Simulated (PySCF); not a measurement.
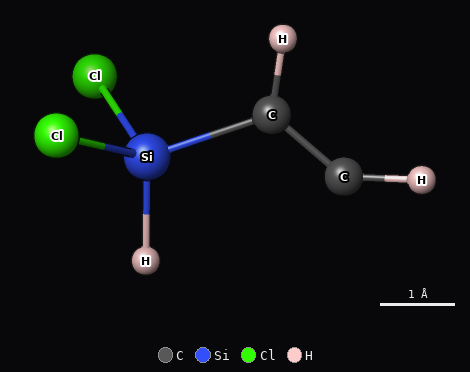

**Figure 1.** The structure as given in the input (ball-and-stick view, seen at a tilt). Bond lengths as drawn: Cl–Si 2.05 Å, C–C 1.30 Å, C–H 1.08 to 1.10 Å, C–Si 1.85 Å and H–Si 1.47 Å.

**Run report: C₂H₃Cl₂Si (charge +1), single-point calculation**

C₂H₃Cl₂Si, charge +1, computed with RPA (PBE)/def2-SVP, RKS (PySCF 2.14.0).

The geometry is that of the parent species in another charge or spin state. The geometry comes from this level: PBE0-D4/def2-TZVP.

Input file (calc.py)
```python
from pyscf import gto, dft
from pyscf.gw.rpa import RPA

mol = gto.Mole()
mol.atom = [
    ('C', (-0.467200, 1.549800, 0.659300)),
    ('C', (-0.193600, 0.279100, 0.737900)),
    ('Si', (0.301600, -0.635800, -0.791100)),
    ('Cl', (-1.013100, -2.166600, -1.130900)),
    ('Cl', (2.164100, -1.443500, -0.534600)),
    ('H', (-0.772500, 2.376400, 1.285600)),
    ('H', (-0.249600, -0.262100, 1.689000)),
    ('H', (0.322500, 0.245600, -1.971100)),
]
mol.charge = 1
mol.basis = 'def2-svp'
mol.spin = 0
mol.max_memory = 1860
mol.verbose = 3
mol.build()

mf = dft.RKS(mol, xc='pbe')
mf.grids.level = 5
mf.conv_tol = 1e-10
mf.kernel()
if not mf.converged:
    mf = mf.newton().run(mf.mo_coeff, mf.mo_occ)

rpa = RPA(mf, frozen=17)
rpa.kernel()
e_exx = mf.to_hf().energy_tot(mf.make_rdm1())
energy = e_exx + rpa.e_corr
print('Final energy', energy)
```

Run on 1 thread of Intel Xeon @ 2.70GHz, 189 GiB of memory available, shared host.

Launch command:
```bash
OMP_NUM_THREADS=1 python calc.py
```

What the program printed
```
converged SCF energy = -1286.50740242076
E(RPA) = -1284.81160988755  E_corr = -1.02145764085078  E_hf = -1283.7901522467
Final energy -1285.6095204553617
```

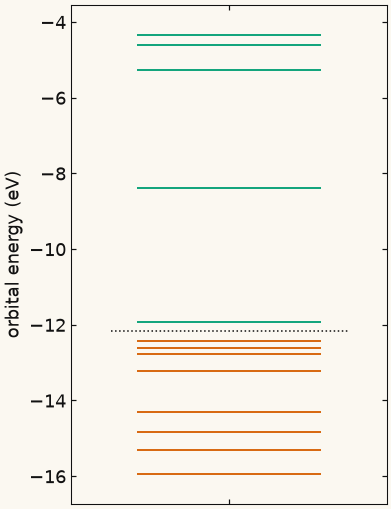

**Figure 2.** Orbital energies near the frontier (SCF reference); the dotted line parts filled from empty levels, and levels within 0.02 eV of each other stand side by side. Highest filled −12.43 eV, lowest empty −11.92 eV, 0.51 eV apart.

Summary

- outcome: converged
- total energy: −1285.609520 hartree
- SCF energy: −1286.507402 hartree
- correlation energy: −1.021458 hartree
- basis functions: 97
- HOMO of the SCF reference: −12.43 eV
- LUMO of the SCF reference: −11.92 eV
- wall time: 27 s
- peak memory: 0.51 GiB

Notes

The record of the run, not the program, notes: dipole of an ion depends on the origin.
